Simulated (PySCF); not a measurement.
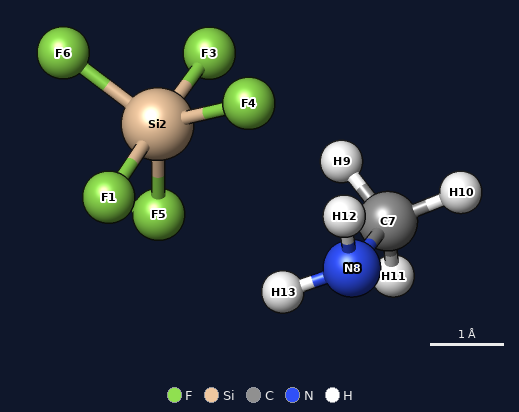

**Figure 1.** The structure as given in the input (ball-and-stick view, seen at a tilt; atoms are numbered from 1 in the order of the input). Bond lengths as drawn: C–H 1.09 Å, C–N 1.46 Å, F–Si 1.62 to 1.65 Å and H–N 1.02 Å.

Core-level calculation, with input and output: CH$_{5}$F$_{5}$NSi (charge −1)

The run: core-level calculation of CH$_{5}$F$_{5}$NSi, charge −1, SMILES F[Si-](F)(F)(F)F.CN. Method and program: delta-SCF UKS SCAN, pcX-2 on the ionised atom, pcseg-1 elsewhere, spin-free X2C (PySCF 2.14.0).

**Log**
```
ground state, core basis on atom 3 (F), 172 functions
  cycle   1  E = -885.52276910  |g| = 1.17e+00
  cycle   2  E = -885.24007343  |g| = 1.83e+00
  cycle   3  E = -885.74267671  |g| = 7.17e-02
  cycle   4  E = -885.74330179  |g| = 4.89e-02
  cycle   5  E = -885.74368787  |g| = 1.09e-02
  cycle   6  E = -885.74369987  |g| = 5.55e-03
  cycle   7  E = -885.74370592  |g| = 1.13e-03
  cycle   8  E = -885.74370578  |g| = 4.81e-04
  E(ground) = -885.76045320 Eh
hole in F 1s of atom 3
  cycle   1  E = -859.58139822  |g| = 2.58e+00
  cycle   2  E = -859.58424738  |g| = 2.10e+00
  cycle   3  E = -860.42281592  |g| = 3.75e-01
  cycle   4  E = -860.43276271  |g| = 3.03e-01
  cycle   5  E = -860.46199602  |g| = 3.25e-02
  cycle   6  E = -860.46204314  |g| = 2.97e-02
  cycle   7  E = -860.46232462  |g| = 2.74e-03
  cycle   8  E = -860.46232797  |g| = 1.26e-03
  cycle   9  E = -860.46232795  |g| = 5.16e-04
  cycle  10  E = -860.46232801  |g| = 1.93e-04
  E(ion) = -860.48793790 Eh   <S^2> = 0.7564   hole on atom = 1.000   binding energy = 687.700 eV
ground state, core basis on atom 7 (N), 172 functions
  cycle   1  E = -885.71155635  |g| = 1.15e-01
  cycle   2  E = -885.70941685  |g| = 1.48e-01
  cycle   3  E = -885.71267032  |g| = 2.55e-02
  cycle   4  E = -885.71276166  |g| = 9.23e-03
  cycle   5  E = -885.71277313  |g| = 1.14e-03
  cycle   6  E = -885.71277225  |g| = 3.96e-04
  E(ground) = -885.72443031 Eh
hole in N 1s of atom 7
  cycle   1  E = -870.29843639  |g| = 1.85e+00
  cycle   2  E = -869.74513247  |g| = 2.02e+00
  cycle   3  E = -870.93617427  |g| = 3.85e-01
  cycle   4  E = -870.97378332  |g| = 1.70e-01
  cycle   5  E = -870.98178770  |g| = 6.03e-02
  cycle   6  E = -870.98283738  |g| = 1.70e-02
  cycle   7  E = -870.98292776  |g| = 6.04e-03
  cycle   8  E = -870.98294130  |g| = 2.08e-03
  cycle   9  E = -870.98294242  |g| = 1.00e-03
  cycle  10  E = -870.98294511  |g| = 4.33e-04
  E(ion) = -870.99382176 Eh   <S^2> = 0.7645   hole on atom = 1.000   binding energy = 400.840 eV
```

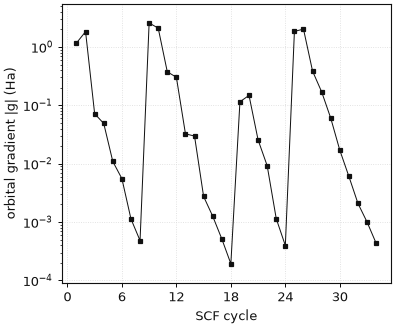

**Figure 2.** Convergence of the self-consistent field: orbital gradient |g| against the SCF cycle. All cycles printed in the log are drawn one after another.

This output came from the following input.

**Input file**
```
{"job": {"kind": "xps", "holes": 2}, "charge": -1, "multiplicity": 1, "parts": [{"atoms": "0-5", "charge": -1, "multiplicity": 1}, {"atoms": "6-12", "charge": 0, "multiplicity": 1}]}
F     -0.366247     1.273015    -0.137568
Si     0.135662    -0.269227    -0.455866
F      0.614782    -1.810612    -0.816246
F     -1.416415    -0.768301    -0.432577
F      0.851035     0.261928    -1.821112
F      0.990414    -0.303793     0.923233
C     -1.105822    -1.364781    -3.666650
N     -1.757567    -0.157407    -3.174413
H     -0.369670    -1.782566    -2.972733
H     -1.869560    -2.120522    -3.860993
H     -0.602144    -1.130911    -4.606663
H     -2.187308    -0.372515    -2.278408
H     -1.034011     0.522871    -2.955953
```

The first line tells a small driver script what to run in PySCF; the rest is the geometry in Å.

Run as:
```bash
OMP_NUM_THREADS=1 python <driver script> task.json out
```

**Key numbers**

| quantity | value |
| --- | --- |
| outcome | converged |
| hardware | 1 CPU thread, shared host |
| wall time | 28 s |
| peak memory | 0.63 GiB |

Hardware: one thread of Arm Neoverse V1. The machine was shared with other jobs.
